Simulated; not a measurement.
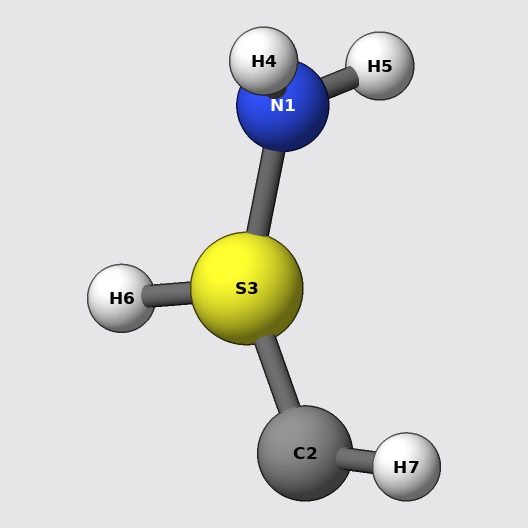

The questions are on Mulliken charges. Charge +1, singlet. The computed structure is the end point of a PBE0-D4/def2-TZVP optimisation. No frequency run is at hand to confirm it as a minimum. Level of theory: RKS PBE0-D4/def2-TZVP.

> Which atom carries the highest charge (most positive or least negative)?

H4, H5 (0.32 e).

> And the lowest?

N1 (−0.43 e).

List the Mulliken charges.

```csv
atom,value (e)
N1,−0.43
C2,−0.03
S3,0.30
H4,0.32
H5,0.32
H6,0.29
H7,0.24
```

Mulliken values depend strongly on the basis set and can even reverse the polarity of a bond.

The PBE0-D4/def2-TZVP run behind this (7 atoms in its input) took 85 s on 2 threads of Arm Neoverse V1. The host was shared, and the program was a development build.
